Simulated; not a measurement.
# The honeycomb AlP monolayer between two gates

Wanted: Fermi level and gate voltage of the honeycomb AlP monolayer as it is charged.

Program: an electronic-structure code. Level of theory: plane-wave DFT, PBE-D3(BJ), built-in PAW, in the first sound run; inputs show where later runs differ. Results are calculated unless marked as measured.

### 1. The starting structure

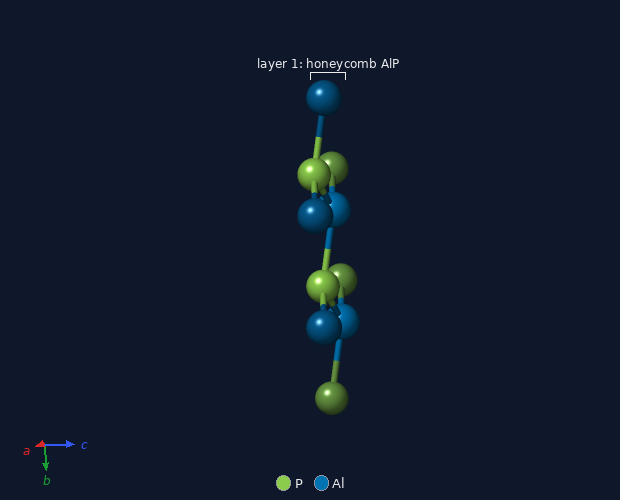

The cell as given, from the side, with the c axis across the page (phosphorus green, aluminium blue). 1×2×1 cells are drawn. Some periodic images of atoms are drawn too.

The cell holds 2 atoms: 1 P and 1 Al. Cell: a = 3.940 Å, b = 3.940 Å, c = 31.600 Å, α = 90.0°, β = 90.0°, γ = 120.0°. Vacuum lies along c.

### 2. Relaxation

The starting cell is a guess, so the in-plane lattice and the atoms are relaxed first, with the slab cut off from its images along the normal.

input.yaml reads:

```yaml
crystal:
  lattice:
    - [3.94, 0.0, 0.0]
    - [-1.97, 3.4121400909, 0.0]
    - [0.0, 0.0, 31.5999999996]
  atoms:
    - { symbol: P, position: [0.6666666667, 0.3333333333, 0.4952531646] }
    - { symbol: Al, position: [0.3333333333, 0.6666666667, 0.5047468354] }
  periodic: [true, true, false]
kpoints:
  mp_grid: { grid: [12, 12, 1] }
hamiltonian:
  xc: pbe
  dispersion: d3bj
scf:
  occupations: { method: fermi_dirac, width: 0.05 }
  convergence: { dr2_threshold: 1.0e-09 }
relax:
  f_tol: 0.004
  max_steps: 90
  cell: {}
output:
  write_potential: true
  write_density: true
  volumetric_format: npy
```

On the command line:

```console
$ dft run input.yaml --threads 4 --pin off --max-ram 8192MiB --backend cpu --events-out ev --progress --plain --runs-dir out
```

Numbers of over 12 decimals in the logs are rounded to 6 here.

Output:

```text
Warning: relax.cell: scf.convergence.dr2_threshold = 1e-9 eV is looser than the 1.88519181925e-10 eV advised for a relaxation that steers and ends on the stress (1e-10 eV for each atom of the cell: 2, times the square of relax.cell.stress_2d_tol = 0.05 N/m over 10.3 Å (the atoms' height at the walk's start and 5 Å past either face), 4.854e-2 GPa, over a crystal's default 0.05). What an SCF threshold leaves in a stress goes as its square root, and in the free energy as the threshold itself, and one threshold admits the most on a small cell: [figures from the program's tests cut] Set scf.convergence.dr2_threshold to 1.88519181925e-10 eV or tighter. [rest of the remark cut]
Engine: dft, x86_64-unknown-linux-gnu
Pseudopotentials: kind: paw
Pseudopotential: P, paw, valence charge 5, recommended cutoff 420 eV (normal), P.paw
Pseudopotential: Al, paw, valence charge 3, recommended cutoff 420 eV (normal), Al.paw
Functional definition: PBE
  parameter kappa = 0.804
  parameter beta = 0.066725
  exchange = pbe_x(kappa = kappa, mu = beta*pi^2/3)
  correlation = pbe_c(beta = beta)
Crystal: 2 atoms, lattice volume = 424.825 Å³
Basis set: ecut = 420 eV, 8385 PW (Γ), exchange–correlation on 54×54×432 points (8 copies of the dense FFT grid, shifted against one another)
Bands: 8, of which v1, the nominal top of the filled ones, is band 4 counted from 1 (3 counted from 0)
Symmetry: 6 space group operations
Space group: P3m1 (ITA 156), of the structure as read, at distance tolerance 7.5e-5 Å
k-points: 19 of 144 (time reversal used)
Non-local potential: P, projectors of the file, l = 0: 2, l = 1: 2, l = 2: 2
Non-local potential: Al, projectors of the file, l = 0: 2, l = 1: 2, l = 2: 1
PAW form: soft (Blöchl's): semilocal exchange-correlation on the pseudo side does not see the compensation charge
PAW one-centre angular grid: P, 110 points (default); XC on 64 Gauss nodes
PAW one-centre angular grid: Al, 110 points (default); XC on 64 Gauss nodes
Initial density: superposition of atomic densities (neutral atoms: chi_scale 0, normalization atom), corrected by the library's trained network
Initial wavefunctions: pseudopotential atomic-orbital guess
Functional: x = pbe(κ = 0.804, μ = 0.219515), c = pbe(β = 0.066725)
SCF iter   1: F=—  HF=-1293.630516 eV  |F-HF|=—  |Δ(HF+E_count)|=         —  Δρ=1.30e-3  dr2=1.49e-2  ethr=1.77e-3  ⟨swp⟩=10.7  Hψ=2020  notcnv=0
preconditioner: auto → none  [insulator: Δε(μ)=2.239 eV  Ē_g=8.689 eV  σ=0.050 eV  W_gap=1.00  n_scr=14 (ndim 8)  ℏωp=5.1 eV  f_vac=0.817  D(μ)=0.00/eV (n_scr^D=0)  ε∞_Penn≈1.3]
SCF iter   2: F=—  HF=-1293.630387 eV  |F-HF|=—  |Δ(HF+E_count)|=   1.29e-4  Δρ=6.03e-4  dr2=5.80e-3  ethr=1.86e-4  ⟨swp⟩=3.5  Hψ=474  notcnv=0
SCF iter   3: F=—  HF=-1293.629889 eV  |F-HF|=—  |Δ(HF+E_count)|=   4.97e-4  Δρ=2.84e-4  dr2=1.48e-3  ethr=7.25e-5  ⟨swp⟩=3.7  Hψ=342  notcnv=0
SCF iter   4: F=—  HF=-1293.629875 eV  |F-HF|=—  |Δ(HF+E_count)|=   1.46e-5  Δρ=1.41e-4  dr2=1.22e-4  ethr=1.85e-5  ⟨swp⟩=2.8  Hψ=268  notcnv=0
SCF iter   5: F=—  HF=-1293.629997 eV  |F-HF|=—  |Δ(HF+E_count)|=   1.22e-4  Δρ=4.41e-5  dr2=1.03e-5  ethr=1.52e-6  ⟨swp⟩=2.9  Hψ=302  notcnv=0
SCF iter   6: F=—  HF=-1293.630041 eV  |F-HF|=—  |Δ(HF+E_count)|=   4.39e-5  Δρ=7.44e-6  dr2=2.54e-7  ethr=1.29e-7  ⟨swp⟩=2.9  Hψ=321  notcnv=0
SCF iter   7: F=—  HF=-1293.630053 eV  |F-HF|=—  |Δ(HF+E_count)|=   1.27e-5  Δρ=1.25e-6  dr2=1.28e-8  ethr=3.17e-9  ⟨swp⟩=3.1  Hψ=295  notcnv=0
SCF iter   8: F=-1293.630053 eV  HF=-1293.630053 eV  |F-HF|=1.38e-10  |Δ(HF+E_count)|=   3.01e-8  Δρ=2.24e-7  dr2=2.76e-10  ethr=1.25e-11  ⟨swp⟩=9.6  Hψ=1103  notcnv=0
SCF 1 converged in 8 iterations: F = -1293.630053 eV  dr2 = 2.76e-10
  greatest PAW one-centre occupation: 0.781 electrons in one spin orbital (limit 2), on the P atom at site 0 (counted from 0), in its partial waves of l = 0
relax step   1: F+E_penalty+E_count = -1293.63005338 eV  Δ(F+E_penalty+E_count) = +0.000e0 eV  max|allowed force component| = 1.421e-1 eV/Å  Δτ_max = 0.0000 Å  P = -0.835 N/m  Ω = 424.825 Å³  fix = [c, alpha, beta]  reactions: c -0.000 N/m  (8 SCF iters, accepted)
Crystal: 2 atoms, lattice volume = 421.810 Å³
Basis set: ecut = 420 eV, 8337 PW (Γ), exchange–correlation on 54×54×432 points (8 copies of the dense FFT grid, shifted against one another)
Initial density: handed on by an earlier stage of this run
Initial wavefunctions: those handed on with the density
iter 1 solved again at ethr=9.02e-6 eV; its pass at ethr=3.10e-3 eV (dr2=7.22e-4 eV) is discarded
SCF iter   1: F=—  HF=-1293.636969 eV  |F-HF|=—  |Δ(HF+E_count)|=         —  Δρ=2.76e-4  dr2=7.47e-4  ethr=9.02e-6  ⟨swp⟩=3.1  Hψ=1715  notcnv=0
preconditioner: auto → none  [insulator: Δε(μ)=2.330 eV  Ē_g=8.783 eV  σ=0.050 eV  W_gap=1.00  n_scr=14 (ndim 8)  ℏωp=5.1 eV  f_vac=0.816  D(μ)=0.00/eV (n_scr^D=0)  ε∞_Penn≈1.3]
SCF iter   2: F=—  HF=-1293.636795 eV  |F-HF|=—  |Δ(HF+E_count)|=   1.74e-4  Δρ=1.19e-4  dr2=2.35e-4  ethr=9.02e-6  ⟨swp⟩=2.4  Hψ=218  notcnv=0
SCF iter   3: F=—  HF=-1293.636764 eV  |F-HF|=—  |Δ(HF+E_count)|=   3.13e-5  Δρ=7.20e-5  dr2=8.72e-5  ethr=2.94e-6  ⟨swp⟩=2.7  Hψ=233  notcnv=0
SCF iter   4: F=—  HF=-1293.636769 eV  |F-HF|=—  |Δ(HF+E_count)|=   5.15e-6  Δρ=3.50e-5  dr2=1.09e-5  ethr=1.09e-6  ⟨swp⟩=2.2  Hψ=206  notcnv=0
SCF iter   5: F=—  HF=-1293.636768 eV  |F-HF|=—  |Δ(HF+E_count)|=   1.03e-6  Δρ=1.03e-5  dr2=6.14e-7  ethr=1.36e-7  ⟨swp⟩=2.5  Hψ=213  notcnv=0
SCF iter   6: F=—  HF=-1293.636781 eV  |F-HF|=—  |Δ(HF+E_count)|=   1.24e-5  Δρ=2.32e-6  dr2=7.55e-8  ethr=7.67e-9  ⟨swp⟩=2.6  Hψ=246  notcnv=0
SCF iter   7: F=—  HF=-1293.636781 eV  |F-HF|=—  |Δ(HF+E_count)|=   4.84e-9  Δρ=5.65e-7  dr2=3.60e-9  ethr=9.44e-10  ⟨swp⟩=2.5  Hψ=225  notcnv=0
SCF iter   8: F=-1293.636781 eV  HF=-1293.636781 eV  |F-HF|=1.64e-10  |Δ(HF+E_count)|=  2.52e-10  Δρ=1.53e-7  dr2=2.07e-10  ethr=1.25e-11  ⟨swp⟩=11.3  Hψ=972  notcnv=0
SCF 2 converged in 8 iterations: F = -1293.636781 eV  dr2 = 2.07e-10
relax step   2: F+E_penalty+E_count = -1293.63678062 eV  Δ(F+E_penalty+E_count) = -6.727e-3 eV  max|allowed force component| = 1.005e-1 eV/Å  Δτ_max = 0.0123 Å  P = -0.402 N/m  Ω = 421.810 Å³  energy of the carried Pulay correction = +5.948e-5 eV  fix = [c, alpha, beta]  reactions: c -0.000 N/m  (8 SCF iters, accepted)
Crystal: 2 atoms, lattice volume = 419.611 Å³
Basis set: ecut = 420 eV, 8277 PW (Γ), exchange–correlation on 54×54×432 points (8 copies of the dense FFT grid, shifted against one another)
iter 1 solved again at ethr=4.57e-5 eV; its pass at ethr=3.10e-3 eV (dr2=3.65e-3 eV) is discarded
SCF iter   1: F=—  HF=-1293.643022 eV  |F-HF|=—  |Δ(HF+E_count)|=         —  Δρ=4.59e-4  dr2=3.77e-3  ethr=4.57e-5  ⟨swp⟩=2.4  Hψ=1756  notcnv=0
preconditioner: auto → none  [insulator: Δε(μ)=2.369 eV  Ē_g=8.846 eV  σ=0.050 eV  W_gap=1.00  n_scr=14 (ndim 8)  ℏωp=5.1 eV  f_vac=0.817  D(μ)=0.00/eV (n_scr^D=0)  ε∞_Penn≈1.3]
SCF iter   2: F=—  HF=-1293.642954 eV  |F-HF|=—  |Δ(HF+E_count)|=   6.79e-5  Δρ=3.39e-4  dr2=3.16e-3  ethr=4.57e-5  ⟨swp⟩=2.9  Hψ=315  notcnv=0
SCF iter   3: F=—  HF=-1293.642322 eV  |F-HF|=—  |Δ(HF+E_count)|=   6.32e-4  Δρ=1.56e-4  dr2=1.39e-4  ethr=3.95e-5  ⟨swp⟩=2.3  Hψ=209  notcnv=0
SCF iter   4: F=—  HF=-1293.642335 eV  |F-HF|=—  |Δ(HF+E_count)|=   1.32e-5  Δρ=5.95e-5  dr2=1.19e-5  ethr=1.74e-6  ⟨swp⟩=2.8  Hψ=259  notcnv=0
SCF iter   5: F=—  HF=-1293.642355 eV  |F-HF|=—  |Δ(HF+E_count)|=   2.04e-5  Δρ=1.03e-5  dr2=3.65e-7  ethr=1.49e-7  ⟨swp⟩=2.8  Hψ=252  notcnv=0
SCF iter   6: F=—  HF=-1293.642370 eV  |F-HF|=—  |Δ(HF+E_count)|=   1.42e-5  Δρ=9.00e-7  dr2=5.51e-9  ethr=4.56e-9  ⟨swp⟩=2.7  Hψ=269  notcnv=0
SCF iter   7: F=-1293.642370 eV  HF=-1293.642370 eV  |F-HF|=1.33e-10  |Δ(HF+E_count)|=   1.35e-9  Δρ=2.32e-7  dr2=1.96e-10  ethr=1.25e-11  ⟨swp⟩=12.5  Hψ=1097  notcnv=0
SCF 3 converged in 7 iterations: F = -1293.642370 eV  dr2 = 1.96e-10
  greatest PAW one-centre occupation: 0.779 electrons in one spin orbital (limit 2), on the P atom at site 0 (counted from 0), in its partial waves of l = 0
relax step   3: F+E_penalty+E_count = -1293.64236965 eV  Δ(F+E_penalty+E_count) = -5.589e-3 eV  max|allowed force component| = 4.004e-2 eV/Å  Δτ_max = 0.0357 Å  P = +0.071 N/m  Ω = 419.611 Å³  energy of the carried Pulay correction = +1.031e-4 eV  fix = [c, alpha, beta]  reactions: c +0.000 N/m  (7 SCF iters, accepted)
[...]
relax step   4: F+E_penalty+E_count = -1293.64543811 eV  Δ(F+E_penalty+E_count) = -3.068e-3 eV  max|allowed force component| = 6.479e-3 eV/Å  Δτ_max = 0.0755 Å  P = -0.059 N/m  Ω = 422.360 Å³  energy of the carried Pulay correction = +4.860e-5 eV  fix = [c, alpha, beta]  reactions: c -0.000 N/m  (8 SCF iters, accepted)
[...]
relax step   5: F+E_penalty+E_count = -1293.64560157 eV  Δ(F+E_penalty+E_count) = -1.635e-4 eV  max|allowed force component| = 2.136e-3 eV/Å  Δτ_max = 0.0165 Å  P = -0.004 N/m  Ω = 422.050 Å³  energy of the carried Pulay correction = +5.473e-5 eV  fix = [c, alpha, beta]  reactions: c -0.000 N/m  (7 SCF iters, accepted)
[...]
relax step   6: F+E_penalty+E_count = -1293.64562137 eV  Δ(F+E_penalty+E_count) = -1.980e-5 eV  max|allowed force component| = 2.278e-4 eV/Å  Δτ_max = 0.0090 Å  P = -0.008 N/m  Ω = 422.097 Å³  energy of the carried Pulay correction = +5.380e-5 eV  fix = [c, alpha, beta]  reactions: c -0.000 N/m  (6 SCF iters, accepted)
Initial wavefunctions: pseudopotential atomic-orbital guess (no wavefunctions were taken with the density)
iter 1 solved again at ethr=8.27e-7 eV; its pass at ethr=3.10e-3 eV (dr2=6.62e-5 eV) is discarded
SCF iter   1: F=—  HF=-1293.645517 eV  |F-HF|=—  |Δ(HF+E_count)|=         —  Δρ=2.07e-6  dr2=6.97e-9  ethr=8.27e-7  ⟨swp⟩=4.7  Hψ=2650  notcnv=0
eigensolver tolerance schedule: the retry pair's looser diagonalisation over-reported the residual by 9491.45 of it (diagonalisation noise at an unbounded share of the residual, at the tolerance the schedule requests for it); recorded, not acted on — ethr = c·dr2/N_el stays at c = 1.0e-1
SCF iter   2: F=—  HF=-1293.645569 eV  |F-HF|=—  |Δ(HF+E_count)|=   5.18e-5  Δρ=1.17e-6  dr2=2.45e-9  ethr=8.71e-11  ⟨swp⟩=5.2  Hψ=436  notcnv=0
SCF iter   3: F=-1293.645569 eV  HF=-1293.645569 eV  |F-HF|=2.87e-9  |Δ(HF+E_count)|=   2.02e-9  Δρ=8.12e-7  dr2=8.90e-10  ethr=1.25e-11  ⟨swp⟩=15.1  Hψ=1350  notcnv=0
SCF 7 converged in 3 iterations: F = -1293.645569 eV  dr2 = 8.90e-10
relax step   7: F+E_penalty+E_count = -1293.64556904 eV  Δ(F+E_penalty+E_count) = +5.233e-5 eV  max|allowed force component| = 2.296e-4 eV/Å  Δτ_max = 0.0000 Å  P = -0.009 N/m  Ω = 422.097 Å³  fix = [c, alpha, beta]  reactions: c -0.000 N/m  stress off target by 8.66e-3 N/m on what of the cell is left free  SCF on the basis re-selected at this cell (its energy is not comparable with the rows above)  (3 SCF iters)
basis re-selected at this cell: Δ(F+E_penalty+E_count) = +5.233e-5 eV, ΔP = -0.001 N/m vs the last step (what re-selecting the basis moved, of the pressure what is left beyond the Pulay correction that the steps carried, after the strain that the cell walked since its last selection, with what the two solves' SCF thresholds leave and, on support functions, any second-order correction that the steps lacked; it is no m [...]
WARN: The output density's exchange-correlation potential varies sharply where the density is thin. Do not read a vacuum level from v_tot or v_xc, or from such a field of the output density. On a cell that repeats whose density bears no net charge and no dipole along the vacuum's axis use v_es (v_loc + v_h of the components); under efield.dipole_correction with no amplitude use v_es + v_field, which holds any externa [...]
SCF converged after 3 iterations
Free energy (F): -1293.645569 eV
Harris-Foulkes:  -1293.645569 eV  (|F-HF|=2.87e-9)
Internal energy: -1293.645569 eV  (E = F + TS)
E sigma→0 (E₀):  -1293.645569 eV
Fermi energy:    -4.184955 eV
--- Per-component energies (eV) ---
  E_band       = -76.350379
  E_kinetic    = 91.708263
  E_local      = -3202.086173  (includes V_loc(G=0)·N_el)
  E_nonlocal   = 44.835233
  E_hartree    = 1544.315238
  E_xc         = -100.116693
  E_vxc        = -88.056762  (∫ρ·V_xc dr)
  E_paw        = -1036.918849  (= ΣΔE_a)
  E_vpaw       = -11.381137  (= ΣTr[D̂ρ^β])
  E_aug_tail   = 0.000001  (compensation charges beyond the density's cutoff)
  E_ewald      = 1364.868367
  E_disp       = -0.250955  (pairwise vdW)
  E_smearing   = -0.000000  (= −TS)
  E_closure    = 0.000000  (closes the sum)
  Σ components = -1293.645569   (vs F -1293.645569, Δ=0.00e0)
--- Forces (eV/Å), atoms counted from 1 ---
  atom   1  P      0.00000000     0.00000000     0.00023109
  atom   2  Al     0.00000000    -0.00000000    -0.00022815
  max |Σ_I F_I| component: 2.94e-6 eV/Å
--- 2D stress c σ (N/m, compression-positive) ---
       -0.008665       0.000000       0.000000
        0.000000      -0.008665      -0.000000
        0.000000      -0.000000      -0.000000
  P = ½ c Tr σ = -0.0087 N/m
--- Band table (eV; the first three rows and the last of 19) ---
  k-point 0: bands = ["-15.9630", "-7.2551", "-6.2971", "-6.2971", "-2.9667", "-0.9267", "-0.7851", "-0.7851"]
  k-point 1: bands = ["-15.9005", "-7.1863", "-6.7651", "-6.3875", "-2.6051", "-0.9389 (-0.9389°)", "-0.7174", "-0.5413"]
  k-point 2: bands = ["-15.7184", "-7.7339", "-6.9838", "-6.6102", "-2.2179", "-0.9841 (-0.9841°)", "-0.2036", "-0.1071"]
  k-point 18: bands = ["-14.4335", "-10.4152", "-8.8545", "-5.3533", "-2.6876", "0.0493", "0.5619", "0.9798"]
  ° read free of the cell's end (the report's vacuum.weakly_bound_levels)
--- Relaxed structure (6 steps of the walk, 6 accepted, 1 SCFs on fresh bases) ---
  F+E_penalty+E_count = -1293.64556904 eV   max|allowed force component| = 2.296e-4 eV/Å   (the final SCF, on the basis selected at the relaxed cell)
  cell:  # Å, volume = 422.0972 Å³
    - [3.927330, 0.0, 0]
    - [-1.963665, 3.401167, 0]
    - [0, 0, 31.5999999996]
  atoms:
    - { symbol: P, position: [0.666667, 0.333333, 0.499965] }
    - { symbol: Al, position: [0.333333, 0.666667, 0.500035] }
```

Wall time 25 s (4 threads of AMD EPYC (Zen 3), shared host); peak memory 0.64 GiB.

Step by step:

| step | energy less that of the first step (eV) | largest force component (eV/Å) | volume (Å³) |
| --- | --- | --- | --- |
| 1 | 0.0000 | 0.1421 | 424.83 |
| 2 | -0.0067 | 0.1005 | 421.81 |
| 3 | -0.0123 | 0.0400 | 419.61 |
| 4 | -0.0154 | 0.0065 | 422.36 |
| 5 | -0.0155 | 0.0021 | 422.05 |
| 6 | -0.0156 | 0.0002 | 422.10 |
| 7* | -0.0155 | 0.0002 | 422.10 |

Relaxation steps marked * repeat the geometry before them on a plane-wave basis chosen anew for their cell, so energy and pressure can jump there.

Forces are held to the 6 operations that the run works with; a distortion that breaks them can't arise in this run.

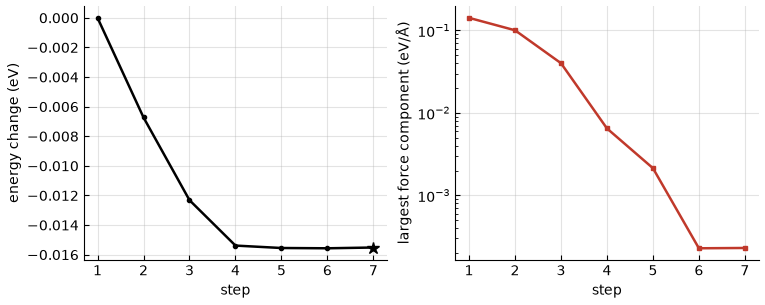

Energy and largest force along the relaxation. Stars mark steps on a basis chosen anew.

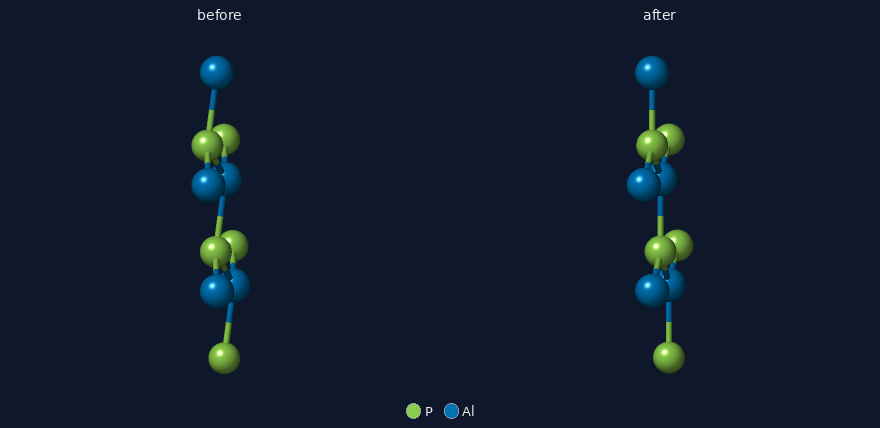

Before and after, at one scale.

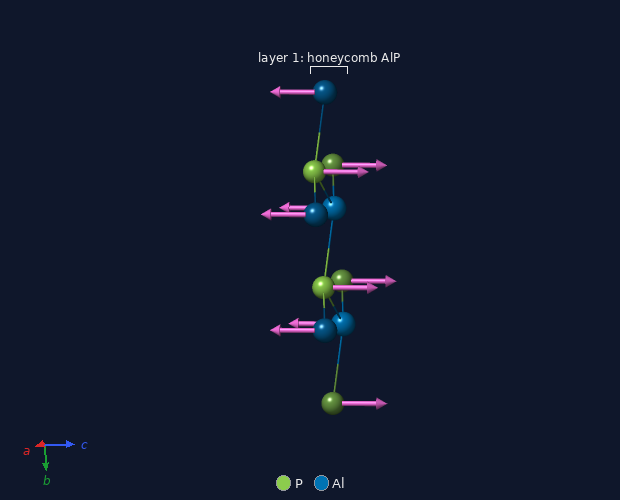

Displacements in the relaxation, exaggerated, measured against the changing cell; the longest in the cell stands for 0.15 Å. 1×2×1 cells are drawn. Some periodic images of atoms are drawn too.

```csv
cell as run,before,after,change
a (Å),3.940,3.927,-0.3 %
b (Å),3.940,3.927,-0.3 %
```

The atoms that moved most (Å, along periodic axes as changes of fractional coordinates times the final cell, across vacuum about the mean position):

```csv
atom,dx,dy,dz,length
P1,0.000,0.000,0.149,0.149
Al2,0.000,0.000,-0.149,0.149
```

Final coordinates:

```cif
data_structure
_symmetry_space_group_name_H-M 'P 1'
_symmetry_Int_Tables_number 1
_cell_length_a 3.9273
_cell_length_b 3.9273
_cell_length_c 31.6000
_cell_angle_alpha 90.000
_cell_angle_beta 90.000
_cell_angle_gamma 120.000
_cell_volume 422.10
loop_
_atom_site_label
_atom_site_type_symbol
_atom_site_fract_x
_atom_site_fract_y
_atom_site_fract_z
_atom_site_occupancy
P1 P 0.66667 0.33333 0.49997 1
Al2 Al 0.33333 0.66667 0.50003 1
```

Numbers from this step:

| Quantity | Value |
| --- | --- |
| gap on the k-mesh | 2.349 eV |

The lattice constant a goes from 3.940 to 3.927 Å.

(Part 1 of 4 ends here.)

[Logs are printed without paths, hosts, clocks, repeated set-up lines and the standing remarks that a program may print on its own settings, such as how far it seeks lower states.]

[Hosts, paths, dates, database ids (printed as entryN), source tags and the programs' standing remarks are cut or masked in the printed files.]

[Maps of the electrostatic potential energy from the program leave out the sawtooth potential of an applied field or a dipole correction, so their vacuum need not be flat; planar profiles and work functions include it.]
